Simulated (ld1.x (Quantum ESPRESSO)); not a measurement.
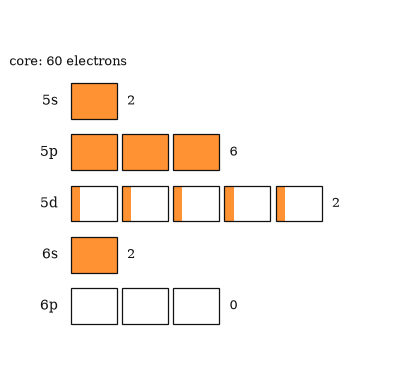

Fig. 1: The valence shells of the reference configuration: a box for each of the 2l + 1 orbitals, shaded by the share of the shell that is filled, with the electron count at the right.

Pseudopotential generation for Hf

Hafnium (Hf, Z = 72), core [Kr] 4d10 4f14, reference valence 5s2 5p6 5d2 6s2 6p0, valence charge 12. Computed at this level: ultrasoft potential, LDA (PZ), scalar-relativistic, made with ld1.x (Quantum ESPRESSO) 7.5.

## Input
```
 &input
   title='Hf', zed=72., rel=1, dft='PZ', iswitch=3,
   config='[Xe] 4f14 5d2 6s2 6p0',
   nld=3, rlderiv=2.65, eminld=-7.0, emaxld=5.0, deld=0.02
 /
 &inputp
   pseudotype=3, tm=.true., lloc=-1, rcloc=1.90,
   nlcc=.true.,
   which_augfun='PSQ', rmatch_augfun_nc=.true.,
   file_pseudopw='Hf.UPF', file_wfcaegen='ae.wfc', file_wfcncgen='nc.wfc', file_beta='beta', file_chi='chi', file_wfcusgen='us.wfc'
 /
6
5S  1  0   2.00   0.00  1.45  1.50  0.0
6S  2  0   2.00   0.00  1.45  1.50  0.0
5P  2  1   6.00   0.00  2.05  2.45  0.0
6P  3  1   0.00   0.00  2.05  2.45  0.0
5D  3  2   2.00   0.00  1.75  2.00  0.0
5D  3  2   0.00   1.50  1.75  2.00  0.0
 &test
   configts(1)='5s2 5p6 5d2 6s2 6p0'
 /
```

## Input of the test run
```
 &input
   title='Hf', zed=72., rel=1, dft='PZ', iswitch=2,
   config='[Xe] 4f14 5d2 6s2 6p0'
 /
 &test
   file_pseudo='Hf.UPF', nconf=10,
   configts(1)='5s2 5p6 5d2 6s2 6p0',
   configts(2)='5s2 5p6 5d2 6s1 6p0',
   configts(3)='5s2 5p6 5d2 6s0 6p0',
   configts(4)='5s2 5p6 5d1 6s0 6p0',
   configts(5)='5s2 5p6 5d1 6s2 6p1',
   configts(6)='5s1 5p6 5d2 6s2 6p0',
   configts(7)='5s2 5p6 5d2 6s1.5 6p0',
   configts(8)='5s2 5p6 5d0 6s0 6p0',
   configts(9)='5s2 5p6 5d2 6s2 6p0', lsdts(9)=1,
   configts(10)='5s2 5p6 5d2 6s1 6p0', lsdts(10)=1
 /
```

Command:
```bash
ld1.x < Hf.in > Hf.out
```

## The program's output
```
     Program LD1 v.7.5
     --------------------------- All-electron run ----------------------------

     Hf
     scalar relativistic calculation

     atomic number is 72.00
     dft =PZ   lsd =0 sic =0 latt =0  beta=0.20 tr2=1.0E-14
     Exchange-correlation= PZ
                           (   1   1   0   0   0   0   0)
     mesh =1271 r(mesh) =  99.31870 a.u. xmin = -7.00 dx = 0.01250
     1 Ry =  13.60569312 eV, c = 137.03599908

     n l     nl                  e(Ry)          e(Ha)          e(eV)
     1 0     1S 1( 2.00)     -4794.4780     -2397.2390    -65232.1967
     2 0     2S 1( 2.00)      -820.0308      -410.0154    -11157.0871
     2 1     2P 1( 6.00)      -720.3082      -360.1541     -9800.2927
     3 0     3S 1( 2.00)      -186.8054       -93.4027     -2541.6176
     3 1     3P 1( 6.00)      -157.0189       -78.5095     -2136.3510
     4 0     4S 1( 2.00)       -37.5853       -18.7926      -511.3736
     4 1     4P 1( 6.00)       -27.8086       -13.9043      -378.3558
     3 2     3D 1(10.00)      -121.7044       -60.8522     -1655.8734
     5 0     5S 1( 2.00)        -4.9368        -2.4684       -67.1680
     5 1     5P 1( 6.00)        -2.6246        -1.3123       -35.7094
     4 2     4D 1(10.00)       -15.1749        -7.5875      -206.4657
     4 3     4F 1(14.00)        -1.2519        -0.6259       -17.0323
     5 2     5D 1( 2.00)        -0.2111        -0.1056        -2.8727
     6 0     6S 1( 2.00)        -0.3872        -0.1936        -5.2686
     6 1     6P 1( 0.00)        -0.1080        -0.0540        -1.4690

     final scf error:  4.8E-16 reached in  24 iterations

     Etot =  -30138.409397 Ry,  -15069.204699 Ha, -410053.949474 eV

     Ekin =   33018.532914 Ry,   16509.266457 Ha,  449240.026205 eV
     Encl =  -74371.902231 Ry,  -37185.951116 Ha,-1011881.278731 eV
     Eh   =   11812.103472 Ry,    5906.051736 Ha,  160711.854978 eV
     Exc  =    -597.143553 Ry,    -298.571776 Ha,   -8124.551926 eV

     normalization and overlap integrals

     s(1S/1S) =  1.000000  <r> =   0.0190  <r2> =    0.0005  r(max) =   0.0120
     s(2S/2S) =  1.000000  <r> =   0.0804  <r2> =    0.0076  r(max) =   0.0679
     s(2P/2P) =  1.000000  <r> =   0.0717  <r2> =    0.0063  r(max) =   0.0556
     s(3S/3S) =  1.000000  <r> =   0.2088  <r2> =    0.0499  r(max) =   0.1917
     s(3P/3P) =  1.000000  <r> =   0.2087  <r2> =    0.0505  r(max) =   0.1893
     s(4S/4S) =  1.000000  <r> =   0.4685  <r2> =    0.2479  r(max) =   0.4375
     s(4P/4P) =  1.000000  <r> =   0.4979  <r2> =    0.2822  r(max) =   0.4599
     s(3D/3D) =  1.000000  <r> =   0.1890  <r2> =    0.0419  r(max) =   0.1550
     s(5S/5S) =  1.000000  <r> =   1.1343  <r2> =    1.4489  r(max) =   1.0109
     s(5P/5P) =  1.000000  <r> =   1.3431  <r2> =    2.0542  r(max) =   1.1599
     s(4D/4D) =  1.000000  <r> =   0.5354  <r2> =    0.3327  r(max) =   0.4716
     s(4F/4F) =  1.000000  <r> =   0.6772  <r2> =    0.5954  r(max) =   0.4542
     s(5D/5D) =  1.000000  <r> =   2.4926  <r2> =    7.7805  r(max) =   1.7089
     s(6S/6S) =  1.000000  <r> =   3.4238  <r2> =   13.3774  r(max) =   2.8888
     s(6P/6P) =  1.000000  <r> =   5.0253  <r2> =   29.3667  r(max) =   4.0484

     ------------------------ End of All-electron run ------------------------

     --------------------- Generating US pseudopotential ---------------------

      Generating local potential from pseudized AE potential:
      Matching radius rcloc =   1.9000

      Local pseudo, rcloc= 1.912 Estimated cut-off energy=     6.82 Ry

      Computing core charge for nlcc:

       r > 0.90 : true rho core
       r < 0.90 : rho core = a sin(br)/r    a=  30.71  b=   2.92

      Integrated core pseudo-charge :  13.63
      Wfc-us  5S rcutus= 1.489  Estimated cut-off energy=    23.46 Ry
      Wfc-us  6S rcutus= 1.489  Estimated cut-off energy=    41.77 Ry
      Wfc-us  5P rcutus= 2.456  Estimated cut-off energy=    14.50 Ry
      Wfc-us  6P rcutus= 2.456  Estimated cut-off energy=    27.23 Ry
      Wfc-us  5D rcutus= 2.010  Estimated cut-off energy=    27.82 Ry
      Wfc-us  5D rcutus= 2.010  Estimated cut-off energy=    35.13 Ry

     Q pseudized with Bessel functions
     Expected ecutrho=     158.8451 due to l1=  0   l2=  2

     ------------------- End of pseudopotential generation -------------------

     --------------------------- All-electron run ----------------------------

     Hf
     scalar relativistic calculation

     atomic number is 72.00
     dft =PZ   lsd =0 sic =0 latt =0  beta=0.20 tr2=1.0E-14
     Exchange-correlation= PZ
                           (   1   1   0   0   0   0   0)
     mesh =1271 r(mesh) =  99.31870 a.u. xmin = -7.00 dx = 0.01250
     1 Ry =  13.60569312 eV, c = 137.03599908

     n l     nl                  e(Ry)          e(Ha)          e(eV)
     1 0     1S 1( 2.00)     -4794.4780     -2397.2390    -65232.1967
     2 0     2S 1( 2.00)      -820.0308      -410.0154    -11157.0871
     2 1     2P 1( 6.00)      -720.3082      -360.1541     -9800.2927
     3 0     3S 1( 2.00)      -186.8054       -93.4027     -2541.6176
     3 1     3P 1( 6.00)      -157.0189       -78.5095     -2136.3510
     4 0     4S 1( 2.00)       -37.5853       -18.7926      -511.3736
     4 1     4P 1( 6.00)       -27.8086       -13.9043      -378.3558
     3 2     3D 1(10.00)      -121.7044       -60.8522     -1655.8734
     5 0     5S 1( 2.00)        -4.9368        -2.4684       -67.1680
     5 1     5P 1( 6.00)        -2.6246        -1.3123       -35.7094
     4 2     4D 1(10.00)       -15.1749        -7.5875      -206.4657
     4 3     4F 1(14.00)        -1.2519        -0.6259       -17.0323
     5 2     5D 1( 2.00)        -0.2111        -0.1056        -2.8727
     6 0     6S 1( 2.00)        -0.3872        -0.1936        -5.2686
     6 1     6P 1( 0.00)        -0.1080        -0.0540        -1.4690

     final scf error:  4.8E-16 reached in  24 iterations

     Etot =  -30138.409397 Ry,  -15069.204699 Ha, -410053.949474 eV

     Ekin =   33018.532914 Ry,   16509.266457 Ha,  449240.026205 eV
     Encl =  -74371.902231 Ry,  -37185.951116 Ha,-1011881.278731 eV
     Eh   =   11812.103472 Ry,    5906.051736 Ha,  160711.854978 eV
     Exc  =    -597.143553 Ry,    -298.571776 Ha,   -8124.551926 eV

     normalization and overlap integrals

     s(1S/1S) =  1.000000  <r> =   0.0190  <r2> =    0.0005  r(max) =   0.0120
     s(2S/2S) =  1.000000  <r> =   0.0804  <r2> =    0.0076  r(max) =   0.0679
     s(2P/2P) =  1.000000  <r> =   0.0717  <r2> =    0.0063  r(max) =   0.0556
     s(3S/3S) =  1.000000  <r> =   0.2088  <r2> =    0.0499  r(max) =   0.1917
     s(3P/3P) =  1.000000  <r> =   0.2087  <r2> =    0.0505  r(max) =   0.1893
     s(4S/4S) =  1.000000  <r> =   0.4685  <r2> =    0.2479  r(max) =   0.4375
     s(4P/4P) =  1.000000  <r> =   0.4979  <r2> =    0.2822  r(max) =   0.4599
     s(3D/3D) =  1.000000  <r> =   0.1890  <r2> =    0.0419  r(max) =   0.1550
     s(5S/5S) =  1.000000  <r> =   1.1343  <r2> =    1.4489  r(max) =   1.0109
     s(5P/5P) =  1.000000  <r> =   1.3431  <r2> =    2.0542  r(max) =   1.1599
     s(4D/4D) =  1.000000  <r> =   0.5354  <r2> =    0.3327  r(max) =   0.4716
     s(4F/4F) =  1.000000  <r> =   0.6772  <r2> =    0.5954  r(max) =   0.4542
     s(5D/5D) =  1.000000  <r> =   2.4926  <r2> =    7.7805  r(max) =   1.7089
     s(6S/6S) =  1.000000  <r> =   3.4238  <r2> =   13.3774  r(max) =   2.8888
     s(6P/6P) =  1.000000  <r> =   5.0253  <r2> =   29.3667  r(max) =   4.0484

     ------------------------ End of All-electron run ------------------------

     Computing logarithmic derivative in   2.66340
     Computing logarithmic derivative in   2.66340
     Computing the partial wave expansion
     R is outside the sphere for l=    0 j= 0.00
     R is outside the sphere for l=    0 j= 0.00
     R is outside the sphere for l=    1 j= 0.00
     R is outside the sphere for l=    1 j= 0.00
     R is outside the sphere for l=    2 j= 0.00
     R is outside the sphere for l=    2 j= 0.00

     ---------------------- Testing the pseudopotential ----------------------

     Hf
     scalar relativistic calculation

     atomic number is 72.00   valence charge is 12.00
     dft =PZ   lsd =0 sic =0 latt =0  beta=0.20 tr2=1.0E-14
     mesh =1271 r(mesh) =  99.31870 xmin = -7.00 dx = 0.01250

     n l     nl             e AE (Ry)        e PS (Ry)    De AE-PS (Ry)
     1 0     5S   1( 2.00)       -4.93676       -4.93661       -0.00015
     2 1     5P   1( 6.00)       -2.62460       -2.62448       -0.00012
     3 2     5D   1( 2.00)       -0.21114       -0.21111       -0.00003
     2 0     6S   1( 2.00)       -0.38723       -0.38723       -0.00001
     3 1     6P   1( 0.00)       -0.10797       -0.10798        0.00001

     eps = 2.0E-15  iter =  7

     Etot =  -30138.409397 Ry,  -15069.204699 Ha, -410053.949474 eV
     Etotps =  -129.696775 Ry,     -64.848388 Ha,   -1764.614521 eV

     Ekin =      23.999666 Ry,      11.999833 Ha,     326.532084 eV
     Encl =    -191.029019 Ry,     -95.514510 Ha,   -2599.082214 eV
     Ehrt =      76.090885 Ry,      38.045442 Ha,    1035.269228 eV
     Ecxc =     -45.734558 Ry,     -22.867279 Ha,    -622.250356 eV
     (Ecc =     -28.754018 Ry,     -14.377009 Ha,    -391.218350 eV)
     Epseu=       6.976251 Ry,       3.488126 Ha,      94.916737 eV

     ---------------------- End of pseudopotential test ----------------------
```

## Output of the test run (extracts)
```
     ---------------------- Testing the pseudopotential ----------------------

     Hf
     scalar relativistic calculation

     atomic number is 72.00   valence charge is 12.00
     dft =PZ   lsd =0 sic =0 latt =0  beta=0.20 tr2=1.0E-14
     mesh =1271 r(mesh) =  99.31870 xmin = -7.00 dx = 0.01250

     n l     nl             e AE (Ry)        e PS (Ry)    De AE-PS (Ry)
     1 0     5S   1( 2.00)       -4.93676       -4.93661       -0.00015
     2 1     5P   1( 6.00)       -2.62460       -2.62448       -0.00012
     3 2     5D   1( 2.00)       -0.21114       -0.21111       -0.00003
     2 0     6S   1( 2.00)       -0.38723       -0.38723       -0.00001
     3 1     6P   1( 0.00)       -0.10797       -0.10798        0.00001

     eps = 2.0E-15  iter =  7

     Etot =  -30138.409397 Ry,  -15069.204699 Ha, -410053.949474 eV
     Etotps =  -129.696775 Ry,     -64.848388 Ha,   -1764.614521 eV

     Ekin =      23.999666 Ry,      11.999833 Ha,     326.532084 eV
     Encl =    -191.029019 Ry,     -95.514510 Ha,   -2599.082214 eV
     Ehrt =      76.090885 Ry,      38.045442 Ha,    1035.269228 eV
     Ecxc =     -45.734558 Ry,     -22.867279 Ha,    -622.250356 eV
     (Ecc =     -28.754018 Ry,     -14.377009 Ha,    -391.218350 eV)
     Epseu=       6.976251 Ry,       3.488126 Ha,      94.916737 eV

     ---------------------- End of pseudopotential test ----------------------

     ---------------------- Testing the pseudopotential ----------------------

     Hf
     scalar relativistic calculation

     atomic number is 72.00   valence charge is 12.00
     dft =PZ   lsd =0 sic =0 latt =0  beta=0.20 tr2=1.0E-14
     mesh =1271 r(mesh) =  99.31870 xmin = -7.00 dx = 0.01250

     n l     nl             e AE (Ry)        e PS (Ry)    De AE-PS (Ry)
     1 0     5S   1( 2.00)       -5.45345       -5.45392        0.00048
     2 1     5P   1( 6.00)       -3.14122       -3.14181        0.00059
     3 2     5D   1( 2.00)       -0.69706       -0.69722        0.00016
     2 0     6S   1( 1.00)       -0.82771       -0.82785        0.00014
     3 1     6P   1( 0.00)       -0.47939       -0.47937       -0.00002

     eps = 9.3E-15  iter =  9

     Etot =  -30137.806834 Ry,  -15068.903417 Ha, -410045.751188 eV
     Etotps =  -129.093973 Ry,     -64.546987 Ha,   -1756.412982 eV
     dEtot_ae =       0.602563 Ry
     dEtot_ps =       0.602802 Ry,   Delta E=      -0.000239 Ry

     Ekin =      23.741730 Ry,      11.870865 Ha,     323.022699 eV
     Encl =    -184.842791 Ry,     -92.421396 Ha,   -2514.914295 eV
     Ehrt =      70.221491 Ry,      35.110746 Ha,     955.412059 eV
     Ecxc =     -45.381950 Ry,     -22.690975 Ha,    -617.452886 eV
     (Ecc =     -28.754018 Ry,     -14.377009 Ha,    -391.218350 eV)
     Epseu=       7.167547 Ry,       3.583773 Ha,      97.519441 eV

     ---------------------- End of pseudopotential test ----------------------

     ---------------------- Testing the pseudopotential ----------------------

     Hf
     scalar relativistic calculation

     atomic number is 72.00   valence charge is 12.00
     dft =PZ   lsd =0 sic =0 latt =0  beta=0.20 tr2=1.0E-14
     mesh =1271 r(mesh) =  99.31870 xmin = -7.00 dx = 0.01250

     n l     nl             e AE (Ry)        e PS (Ry)    De AE-PS (Ry)
     1 0     5S   1( 2.00)       -6.05513       -6.07691        0.02179  !
     2 1     5P   1( 6.00)       -3.74035       -3.75862        0.01827  !
     3 2     5D   1( 2.00)       -1.25073       -1.25605        0.00533  !
     2 0     6S   1( 0.00)       -1.30828       -1.31003        0.00175
     3 1     6P   1( 0.00)       -0.89133       -0.88817       -0.00315

     eps = 4.2E-15  iter = 19

     Etot =  -30136.740928 Ry,  -15068.370464 Ha, -410031.248794 eV
     Etotps =  -128.027024 Ry,     -64.013512 Ha,   -1741.896403 eV
     dEtot_ae =       1.668469 Ry
     dEtot_ps =       1.669751 Ry,   Delta E=      -0.001282 Ry

     Ekin =      22.573977 Ry,      11.286988 Ha,     307.134602 eV
     Encl =    -177.311639 Ry,     -88.655820 Ha,   -2412.447749 eV
     Ehrt =      63.813940 Ry,      31.906970 Ha,     868.232879 eV
     Ecxc =     -44.932950 Ry,     -22.466475 Ha,    -611.343929 eV
     (Ecc =     -28.754018 Ry,     -14.377009 Ha,    -391.218350 eV)
     Epseu=       7.829649 Ry,       3.914824 Ha,     106.527795 eV

     ---------------------- End of pseudopotential test ----------------------
```

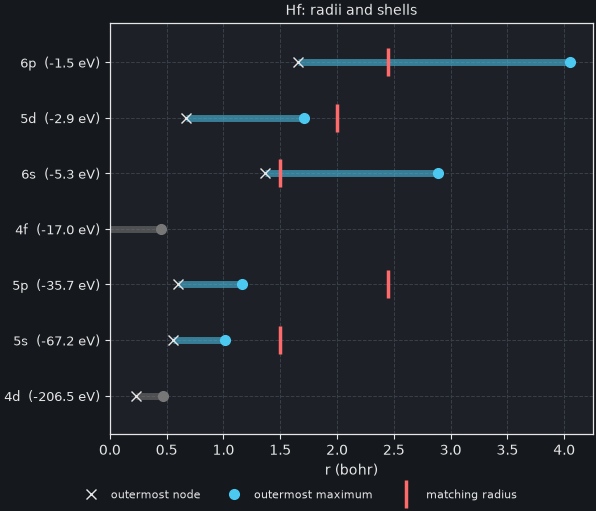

Fig. 2: Outer shells of the all-electron reference atom: each bar runs from the outermost node (or the nucleus) to the outermost maximum of u(r); the tick is the radius chosen for the pseudo-wave. Shells without a tick have no pseudo-wave of their own. Levels, nodes and maxima are from ld1.x, scalar-relativistic.

- Radii against the shells: 5s: 1.50 bohr, outside the maximum; 5p: 2.45 bohr, outside the maximum; 6s: 1.50 bohr, between node and maximum; 5d: 2.00 bohr, outside the maximum; 6p: 2.45 bohr, between node and maximum. The p channel couldn't be tested for ghost states or cutoffs, since the overlap operator isn't positive definite there.

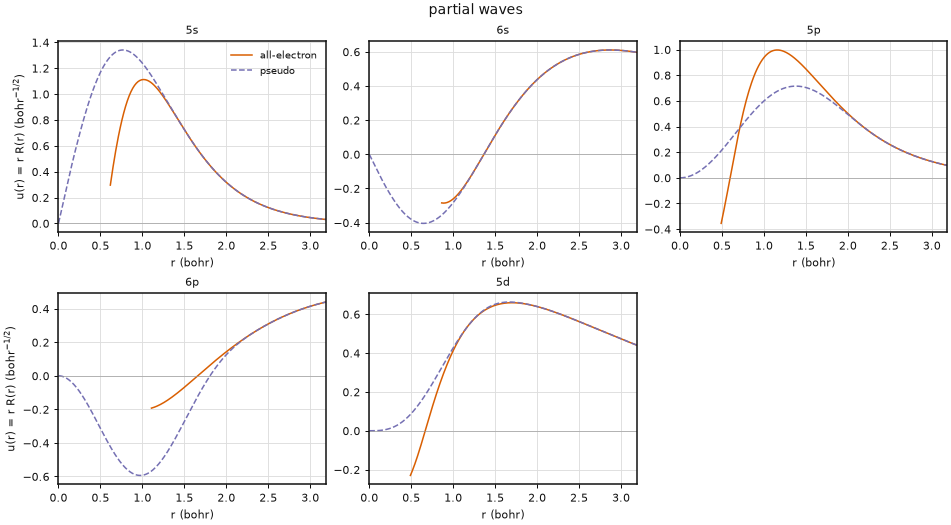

Fig. 3: All-electron valence functions (solid) with their pseudo partners (dashed). The innermost oscillations of some all-electron curves aren't drawn. Reference configuration 5s2 5p6 5d2 6s2 6p0.

- Matching radii: 5s at 1.50 bohr; 6s at 1.50 bohr; 5p at 2.45 bohr; 6p at 2.45 bohr; 5d at 2.00 bohr. The curves merge smoothly, so the plot gives these only roughly.
- Nodes of the pseudo-waves: 5s has no node; 6s has a node at about 1.4 bohr; 5p has no node; 6p has a node at about 1.8 bohr; 5d has no node. A node in 6s and 6p is allowed, since a lower shell of the same l is also in the valence. The potential isn't sound: its overlap operator has a negative eigenvalue, -0.76.

## Summary

- outcome: generated, but the overlap operator is not positive, so unusable
- configuration tests: test run stopped at test 3 of 9 (negative rho)
- lowest eigenvalue of the overlap operator S in a Bessel basis (separate test): -0.76 (p channel); it is negative, so in a basis up to 400 Ry S is not positive definite
- density cutoff estimated by the generator: 159 Ry
- largest excitation error among the tests solved: -17 meV (all-electron minus pseudo) for 5s2 5p6 5d2 6s0 6p0
- range over which the phases arctan(r u′/u) at the test radius agree within 0.05 rad (a looser test near the poles than one of phase shifts): s: over the whole range computed; d: over the whole range computed; p: not judged
- hardware: 1 CPU thread, shared host
- wall time: 1.7 s

## Notes

The p channel couldn't be tested for ghost states or cutoffs, since the overlap operator isn't positive definite there.
